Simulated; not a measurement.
## Geometry relaxation of TiPH3Cl3F (part 1 of 2)

System: TiPH3Cl3F.
Method: RKS PBE0-D4/def2-SVP.

The input holds or restrains some coordinates. It belongs to a series of runs on one base structure; here: pulled along the bonds that form and break, towards end B. Figures and captions count atoms from 1; the log counts them from 0 in places.

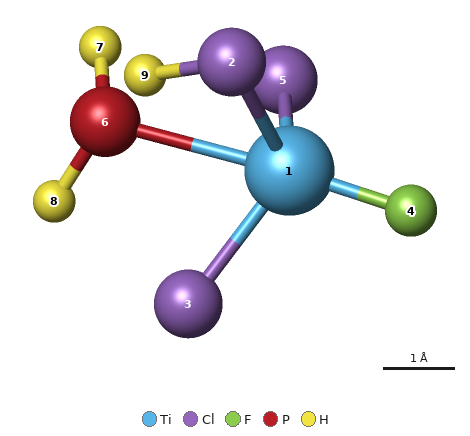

Figure 1. The structure as given in the input (ball-and-stick view, seen at a tilt; atoms are numbered from 1 in the order of the input). Sticks mark near contacts. Bond lengths as drawn: Cl–H 1.62 Å, Cl–Ti 2.37 to 2.72 Å, F–Ti 1.83 Å, H–P 1.42 Å and P–Ti 2.72 Å.

## The input
```yaml
crystal:
  periodic: [false, false, false]
  atoms:
    - { symbol: Ti, position_ang: [0.0, 0.0, 0.0] }
    - { symbol: Cl, position_ang: [0.0, 0.0, 2.72] }
    - { symbol: Cl, position_ang: [2.2349, 0.0, -0.7892] }
    - { symbol: F, position_ang: [-0.8619, 1.4933, -0.6094] }
    - { symbol: Cl, position_ang: [-1.1163, -1.9339, -0.7892] }
    - { symbol: P, position_ang: [1.4196, -2.1558, 0.8577] }
    - { symbol: H, position_ang: [0.6234, -3.3255, 0.7388] }
    - { symbol: H, position_ang: [2.5899, -2.2982, 0.066] }
    - { symbol: H, position_ang: [0.8393, -1.2745, 2.1738] }
basis:
  gaussian: { orbitals: def2-SVP }
hamiltonian:
  xc: pbe0
  dispersion: d4
relax:
  f_tol: 0.15
  max_steps: 25
  restrain:
    - { distance: [0, 5], at: 2.42, k: 30.0 }
    - { distance: [8, 1], at: 1.37, k: 30.0 }
    - { distance: [0, 1], at: 3.57, k: 30.0 }
    - { distance: [8, 5], at: 2.62, k: 30.0 }
output:
  orbitals: {}
```

Run as:
```bash
dft run input.yaml --threads 4 --pin off --max-ram 5120MiB --backend cpu --events-out ev --progress --plain --runs-dir out
```

## Log
```
The last accepted step is kept in [file] (removed where the run ends without a failure and the disk answers)
Engine: dft, aarch64-unknown-linux-gnu
Functional definition: PBE0
  parameter a = 0.25
  parameter kappa = 0.804
  parameter beta = 0.06672455060314922
  exchange = (1 - a)*pbe_x(kappa = kappa, mu = beta*pi^2/3) + a*exact_x
  correlation = pbe_c(beta = beta)
1392 factors; integrals over basis functions are off by at most 2.9e-4 eV
mean field evaluation 1: about -72689.1687 eV, gradient 5.3e1 eV
mean field evaluation 2: about -72204.9540 eV, gradient 4.3e2 eV
mean field evaluation 4: about -72692.1807 eV, gradient 5.0e1 eV
mean field evaluation 8: about -72697.3104 eV, gradient 4.1e-1 eV
mean field evaluation 16: about -72697.3679 eV, gradient 1.3e-2 eV
mean field evaluation 32: about -72696.6999 eV, gradient 6.9e0 eV
mean field -72697.36788428 eV, -2671.5789937013 hartree, gradient 6.4e-5 eV, S^2 0.000000; 4 other end points of the search recorded, 0 dependent functions left out
the calculation of the forces begins
reference -72697.36795488 eV, -2671.5789962960 hartree; 50, 50 occupied and 82, 82 virtual orbitals, 1392 factors
relax step   1: F+E_penalty+E_count = -72697.68723710 eV  Δ(F+E_penalty+E_count) = +0.000e0 eV  max|allowed force component| = 2.104e0 eV/Å  E_restraint = 26.19201205 eV  max|allowed force component, restraints' pulls added| = 2.413e1 eV/Å  Δτ_max = 0.0000 Å  (93 SCF iters, accepted)
  distance Ti 0 - P 5 = 2.7200 Å
  distance H 8 - Cl 1 = 1.6208 Å
  distance Ti 0 - Cl 1 = 2.7200 Å
  distance H 8 - P 5 = 1.6869 Å
these checks for a lower state are left out or cut short: starts, cluster_reference, orbital_swaps, neighbouring_geometries, increment
1392 factors; integrals over basis functions are off by at most 3.9e-4 eV
mean field -72697.12050829 eV, -2671.5699028017 hartree, gradient 1.9e-5 eV, S^2 0.000000; 0 other end points of the search recorded, 0 dependent functions left out
[... from here on the field's lines of each further geometry are left out, up to the last ...]
relax step   2: F+E_penalty+E_count = -72697.43402378 eV  Δ(F+E_penalty+E_count) = +2.532e-1 eV  max|allowed force component| = 2.791e0 eV/Å  E_restraint = 11.17464669 eV  max|allowed force component, restraints' pulls added| = 1.630e1 eV/Å  Δτ_max = 0.1948 Å  (71 SCF iters, accepted)
relax step   3: F+E_penalty+E_count = -72697.36018420 eV  Δ(F+E_penalty+E_count) = +7.384e-2 eV  max|allowed force component| = 2.392e0 eV/Å  E_restraint = 3.19527009 eV  max|allowed force component, restraints' pulls added| = 8.378e0 eV/Å  Δτ_max = 0.1947 Å  (71 SCF iters, accepted)
relax step   4: F+E_penalty+E_count = -72697.81177311 eV  Δ(F+E_penalty+E_count) = -4.516e-1 eV  max|allowed force component| = 1.661e0 eV/Å  E_restraint = 0.17409404 eV  max|allowed force component, restraints' pulls added| = 1.733e0 eV/Å  Δτ_max = 0.1945 Å  (52 SCF iters, accepted)
relax step   5: F+E_penalty+E_count = -72698.33972009 eV  Δ(F+E_penalty+E_count) = -5.279e-1 eV  max|allowed force component| = 9.202e-1 eV/Å  E_restraint = 0.01806292 eV  max|allowed force component, restraints' pulls added| = 9.202e-1 eV/Å  Δτ_max = 0.1948 Å  (50 SCF iters, accepted)
relax step   6: F+E_penalty+E_count = -72698.64509242 eV  Δ(F+E_penalty+E_count) = -3.054e-1 eV  max|allowed force component| = 7.811e-1 eV/Å  E_restraint = 0.01559393 eV  max|allowed force component, restraints' pulls added| = 5.294e-1 eV/Å  Δτ_max = 0.1947 Å  (50 SCF iters, accepted)
relax step   7: F+E_penalty+E_count = -72698.93838612 eV  Δ(F+E_penalty+E_count) = -2.933e-1 eV  max|allowed force component| = 9.627e-1 eV/Å  E_restraint = 0.01815275 eV  max|allowed force component, restraints' pulls added| = 8.025e-1 eV/Å  Δτ_max = 0.1962 Å  (48 SCF iters, accepted)
relax step   8: F+E_penalty+E_count = -72699.25209016 eV  Δ(F+E_penalty+E_count) = -3.137e-1 eV  max|allowed force component| = 1.171e0 eV/Å  E_restraint = 0.02222018 eV  max|allowed force component, restraints' pulls added| = 1.166e0 eV/Å  Δτ_max = 0.1968 Å  (44 SCF iters, accepted)
relax step   9: F+E_penalty+E_count = -72699.49221848 eV  Δ(F+E_penalty+E_count) = -2.401e-1 eV  max|allowed force component| = 1.454e0 eV/Å  E_restraint = 0.02543545 eV  max|allowed force component, restraints' pulls added| = 1.640e0 eV/Å  Δτ_max = 0.1955 Å  (43 SCF iters, accepted)
relax step  10: F+E_penalty+E_count = -72699.68415471 eV  Δ(F+E_penalty+E_count) = -1.919e-1 eV  max|allowed force component| = 1.027e0 eV/Å  E_restraint = 0.01793718 eV  max|allowed force component, restraints' pulls added| = 5.254e-1 eV/Å  Δτ_max = 0.1937 Å  (38 SCF iters, accepted)
relax step  11: F+E_penalty+E_count = -72699.78204476 eV  Δ(F+E_penalty+E_count) = -9.789e-2 eV  max|allowed force component| = 9.221e-1 eV/Å  E_restraint = 0.02064772 eV  max|allowed force component, restraints' pulls added| = 2.823e-1 eV/Å  Δτ_max = 0.1999 Å  (37 SCF iters, accepted)
relax step  12: F+E_penalty+E_count = -72699.82291385 eV  Δ(F+E_penalty+E_count) = -4.087e-2 eV  max|allowed force component| = 1.278e0 eV/Å  E_restraint = 0.01440035 eV  max|allowed force component, restraints' pulls added| = 7.799e-1 eV/Å  Δτ_max = 0.1952 Å  (37 SCF iters, accepted)
relax step  13: F+E_penalty+E_count = -72699.87068638 eV  Δ(F+E_penalty+E_count) = -4.777e-2 eV  max|allowed force component| = 1.333e0 eV/Å  E_restraint = 0.01670552 eV  max|allowed force component, restraints' pulls added| = 8.165e-1 eV/Å  Δτ_max = 0.1949 Å  (37 SCF iters, accepted)
relax step  14: F+E_penalty+E_count = -72699.91487150 eV  Δ(F+E_penalty+E_count) = -4.419e-2 eV  max|allowed force component| = 1.167e0 eV/Å  E_restraint = 0.01823305 eV  max|allowed force component, restraints' pulls added| = 3.103e-1 eV/Å  Δτ_max = 0.2000 Å  (37 SCF iters, accepted)
relax step  15: F+E_penalty+E_count = -72699.92770403 eV  Δ(F+E_penalty+E_count) = -1.283e-2 eV  max|allowed force component| = 1.120e0 eV/Å  E_restraint = 0.02022751 eV  max|allowed force component, restraints' pulls added| = 2.169e-1 eV/Å  Δτ_max = 0.0514 Å  (37 SCF iters, accepted)
relax step  16: F+E_penalty+E_count = -72699.91873434 eV  Δ(F+E_penalty+E_count) = +8.970e-3 eV  max|allowed force component| = 1.616e0 eV/Å  E_restraint = 0.00534439 eV  max|allowed force component, restraints' pulls added| = 1.213e0 eV/Å  Δτ_max = 0.1951 Å  (37 SCF iters, accepted)
relax step  17: F+E_penalty+E_count = -72699.96211586 eV  Δ(F+E_penalty+E_count) = -4.338e-2 eV  max|allowed force component| = 1.123e0 eV/Å  E_restraint = 0.02148267 eV  max|allowed force component, restraints' pulls added| = 7.271e-2 eV/Å  Δτ_max = 0.1152 Å  (37 SCF iters, accepted)
relax step  18: F+E_penalty+E_count = -72699.94130206 eV  Δ(F+E_penalty+E_count) = +2.081e-2 eV  max|allowed force component| = 1.563e0 eV/Å  E_restraint = 0.00750513 eV  max|allowed force component, restraints' pulls added| = 9.902e-1 eV/Å  Δτ_max = 0.1600 Å  (37 SCF iters, rejected (line search))
relax step  19: F+E_penalty+E_count = -72699.95787500 eV  Δ(F+E_penalty+E_count) = +4.241e-3 eV  max|allowed force component| = 1.298e0 eV/Å  E_restraint = 0.01453831 eV  max|allowed force component, restraints' pulls added| = 3.836e-1 eV/Å  Δτ_max = 0.0784 Å  (36 SCF iters, accepted)
the calculation of the forces begins
reference -72699.66535650 eV, -2671.6634242483 hartree; 50, 50 occupied and 82, 82 virtual orbitals, 1393 factors
relax step  20: F+E_penalty+E_count = -72699.96823013 eV  Δ(F+E_penalty+E_count) = -1.036e-2 eV  max|allowed force component| = 1.136e0 eV/Å  E_restraint = 0.02130695 eV  max|allowed force component, restraints' pulls added| = 1.604e-2 eV/Å  Δτ_max = 0.0525 Å  (36 SCF iters, accepted)
  distance Ti 0 - P 5 = 2.4259 Å
  distance H 8 - Cl 1 = 1.3328 Å
  distance Ti 0 - Cl 1 = 3.5685 Å
  distance H 8 - P 5 = 2.6217 Å
1393 factors; integrals over basis functions are off by at most 1.2e-3 eV
mean field evaluation 192: about -72695.7864 eV, gradient 4.2e1 eV
```

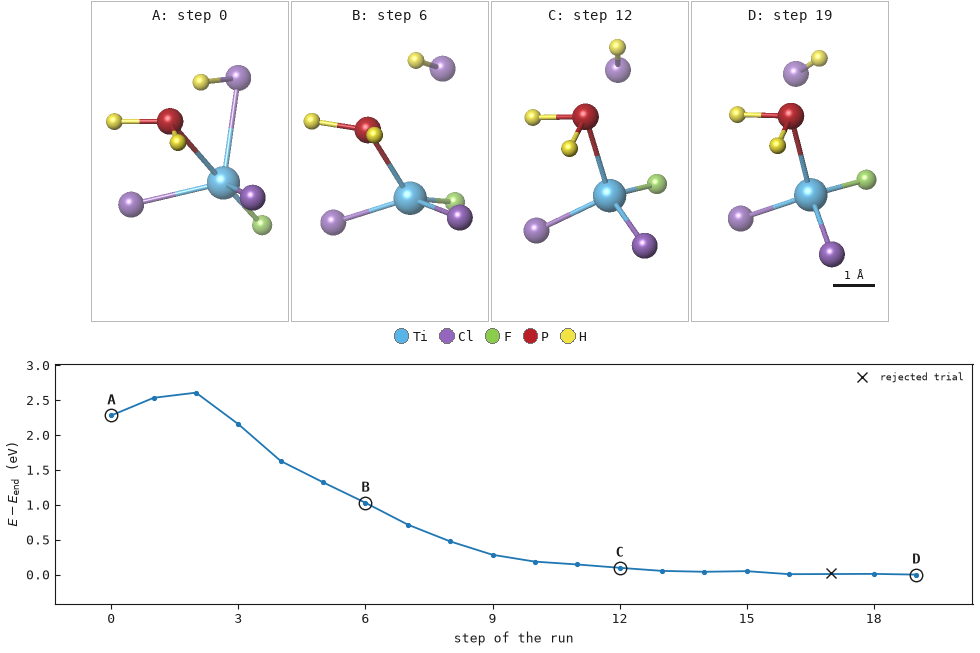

Figure 2. Frames of the restrained relaxation (ball-and-stick view, seen at a tilt) above the curves, on which the letters mark them (the first geometry is step 0 here and step 1 in the log).

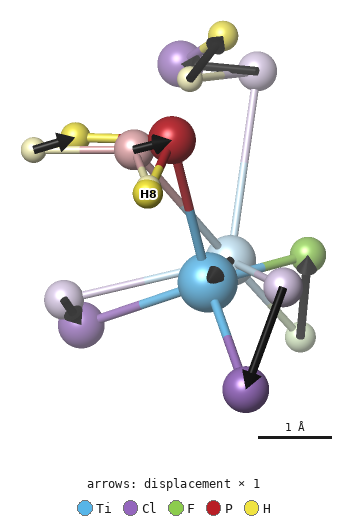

Figure 3. Start (faint) and end (solid) with the displacements as black arrows, at true length (ball-and-stick view, seen at a tilt). The two geometries are laid on each other by the best rigid fit. The atom that moves furthest after the best rigid fit is Cl3 (1.51 Å). Largest moves by element: Cl 1.51 Å, F 1.42 Å, H 1.06 Å, Ti 0.79 Å, P 0.57 Å. Among the contacts that change: Ti1–Cl2 2.720 → 3.569 Å, Ti1–P6 2.720 → 2.426 Å, Cl2–H9 1.621 → 1.333 Å, Ti1–Cl3 2.370 → 2.162 Å. Bonds break: Ti1–Cl2 (2.72 → 3.57 Å). Among the angles that change: F4–Ti1–P6 176.6° → 106.9°, Cl5–Ti1–P6 72.8° → 110.2°, Cl3–Ti1–P6 67.2° → 103.1°. The energy falls by 2.281 eV in 19 geometry steps. Largest force component: 2.1 eV/Å at the start, 1.1 eV/Å at the end. The line search rejected the trial step at point 17 (counted from 0) and went back. (Atoms are counted from 1 in the order of the input.)

```
mean field -72699.66528541 eV, -2671.6634216360 hartree, gradient 2.5e-5 eV, S^2 0.000000; 1 other end points of the search recorded, 0 dependent functions left out
the calculation of the forces begins
reference -72699.66535650 eV, -2671.6634242483 hartree; 50, 50 occupied and 82, 82 virtual orbitals, 1393 factors
Total energy: -72699.96830122 eV, -2671.6745572614 hartree
Atom 0 at     0.451006    -0.419061    -0.475589 Å, force    -0.128378     0.097300    -0.063159 eV/Å
Atom 1 at    -0.878790    -0.788024     2.815291 Å, force     1.123273     0.026156     0.112878 eV/Å
Atom 2 at     1.751216    -0.136336    -2.179664 Å, force    -0.002008    -0.000595    -0.000392 eV/Å
Atom 3 at     0.228599     1.083092     0.331486 Å, force     0.008142    -0.002581    -0.010148 eV/Å
Atom 4 at    -1.386332    -1.432776    -1.024326 Å, force     0.009434     0.005591     0.010635 eV/Å
Atom 5 at     1.774285    -1.819996     0.997878 Å, force     0.122766    -0.119960     0.073738 eV/Å
Atom 6 at     0.775306    -2.840322     0.957191 Å, force     0.007281    -0.006416    -0.013778 eV/Å
Atom 7 at     2.571956    -2.373211    -0.049272 Å, force    -0.004848     0.004615     0.010522 eV/Å
Atom 8 at     0.441654    -0.767967     2.995506 Å, force    -1.135661    -0.004109    -0.120297 eV/Å
Dipole moment:     0.220823    -0.193674     0.062868 e Å
```

## Trajectory as extended XYZ (Å, eV, eV/Å), 20 frames, from step=1 to step=20
```
9
Properties=species:S:1:pos:R:3:forces:R:3 step=1 energy=-72697.68724
Ti    0.0000    0.0000    0.0000    0.7749  -1.9071  -0.7084
Cl    0.0000    0.0000    2.7200   -0.2466   0.1838  -1.6276
Cl    2.2349    0.0000   -0.7892   -1.6243   1.3558  -0.0574
F    -0.8619    1.4933   -0.6094    0.8820  -1.4162   0.9255
Cl   -1.1163   -1.9339   -0.7892    0.2072   2.1040   0.2144
P     1.4196   -2.1558    0.8577   -1.2585   0.5442   1.0567
H     0.6234   -3.3255    0.7388    0.4181  -0.0515  -0.0463
H     2.5899   -2.2982    0.0660   -0.1794  -0.3524   0.4851
H     0.8393   -1.2745    2.1738    1.0265  -0.4605  -0.2419
9
Properties=species:S:1:pos:R:3:forces:R:3 step=2 energy=-72697.43402
Ti    0.0441   -0.0736   -0.1554    0.4319  -1.1539  -0.5543
Cl    0.0084   -0.0148    2.8765    0.3256  -0.6414  -1.5258
Cl    2.2267    0.0155   -0.7957   -1.0544   1.3141  -0.4503
F    -0.8503    1.4745   -0.5987    0.9649  -1.5936   0.9350
Cl   -1.1189   -1.9191   -0.7923   -0.1605   1.5632  -0.2221
P     1.4136   -2.1712    0.7186   -1.7072   1.3780   2.7906
H     0.6251   -3.3335    0.7348    0.3270  -0.4785  -0.4051
H     2.6041   -2.3063    0.0580    0.7040  -0.7382  -0.5252
H     0.7761   -1.1660    2.3228    0.1687   0.3504  -0.0428
9
Properties=species:S:1:pos:R:3:forces:R:3 step=3 energy=-72697.36018
Ti    0.0878   -0.1468   -0.2841    0.2578  -0.6488   0.1041
Cl    0.0109   -0.0192    3.0007    0.2651  -0.4986  -0.8714
Cl    2.2190    0.0369   -0.8090   -0.1573   1.4283  -0.8191
F    -0.8323    1.4440   -0.5828    1.0827  -1.7737   0.7091
Cl   -1.1275   -1.9024   -0.8028   -0.8836   0.8186  -0.6120
P     1.3979   -2.1713    0.5979   -2.0097   1.5511   2.3925
H     0.6311   -3.3434    0.7240    0.3843  -0.5017  -0.3595
H     2.6205   -2.3220    0.0413    1.1695  -0.8247  -0.6448
H     0.7215   -1.0704    2.4833   -0.1088   0.4495   0.1011
9
Properties=species:S:1:pos:R:3:forces:R:3 step=4 energy=-72697.81177
Ti    0.1416   -0.2416   -0.3747   -0.1293   0.2757   0.2925
Cl   -0.0131    0.0150    3.1277    0.1418  -0.2674  -0.4354
Cl    2.2341    0.1264   -0.8715    0.1754   1.0226  -0.7176
F    -0.7789    1.3589   -0.5564    1.0050  -1.6614   0.4938
Cl   -1.2097   -1.8744   -0.8569   -0.9666   0.3140  -0.5612
P     1.3640   -2.1524    0.4979   -1.2795   0.7996   1.0673
H     0.6586   -3.3634    0.7058    0.4225  -0.2123  -0.1425
H     2.6427   -2.3622    0.0345    0.7351  -0.5486  -0.0440
H     0.6894   -1.0009    2.6621   -0.1046   0.2779   0.0471
```

Time and hardware: the PBE0-D4/def2-SVP relaxation behind this (9 atoms in its input) took 78 s on 4 threads of Arm Neoverse V2, with a peak memory of 0.43 GiB. The host was shared, and the program was a development build.
